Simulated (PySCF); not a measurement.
C5H7AlO2 (SMILES C=CC1=[O+][AlH2-][O]C=C1)

```xyz
15

C    -2.4519   -1.2163   -0.1820
C    -1.8869   -0.0122   -0.1652
C    -0.4374    0.1659   -0.0441
O     0.3100   -0.8654    0.0474
Al    2.0961   -1.0751    0.2084
O     2.3180    0.7321    0.1803
C     1.4580    1.6596    0.0819
C     0.0938    1.4656   -0.0317
H    -3.5161   -1.3488   -0.2709
H    -1.8459   -2.1048   -0.1055
H    -2.4763    0.8900   -0.2406
H     2.4084   -1.6065    1.6218
H     2.6455   -1.6783   -1.1000
H     1.8438    2.6877    0.0892
H    -0.5632    2.3144   -0.1106
```

Geometry: GFN2-xTB.

Theory: wB97X-D/def2-SVPD, SCF density, gas phase in PySCF 2.14.0.

### What will maps of the electron density and electron localisation function show?

C–O (1.27 Å): ρ at the midpoint is about 2.9 e/Å³; the ELF peaks at about 0.90 between the atoms, as expected for a polar covalent bond.
C–C (1.33 Å): the density is about 2.3 e/Å³ at the midpoint; the ELF peaks at about 0.95 between the atoms: a multiple bond.
Al–O (1.81 Å): ρ is about 0.64 e/Å³ halfway; the ELF peaks at about 0.90 in the valence shell of O, 0.7 Å from its nucleus, and is about 0.40 at the midpoint.
C–H (1.08 Å): the density is about 2 e/Å³ at the midpoint; the ELF climbs to about 1 towards the hydrogen, as it does in any bond to H; a covalent bond by its length.

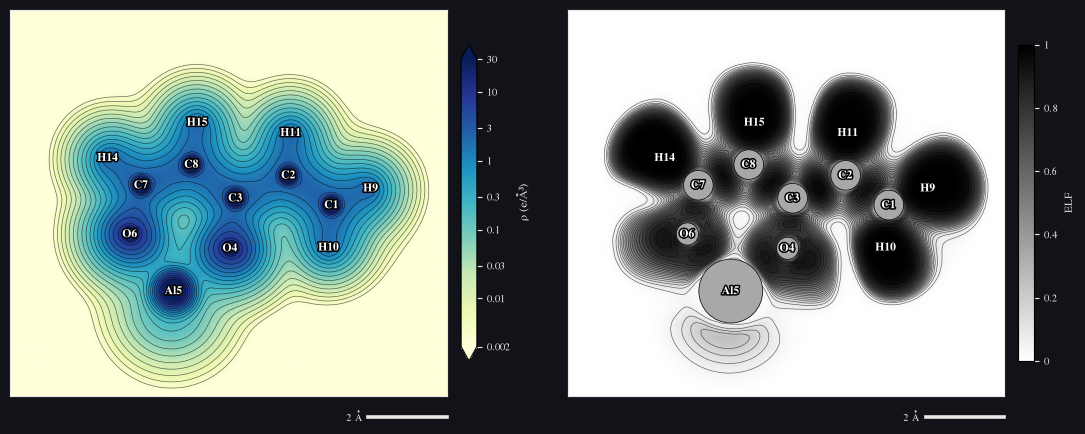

Computed electron density and electron localisation function on the plane of atoms O4, Al5 and O6, in this order. Grey discs cover the atomic cores in the ELF map. 

Timing: the TDDFT wB97X-D/def2-SVPD run behind this (15 atoms in its input) took 2.2 min on one thread of Intel Xeon at 2.5 GHz, with a peak memory of 0.95 GiB. The host was shared, so the time is rough.
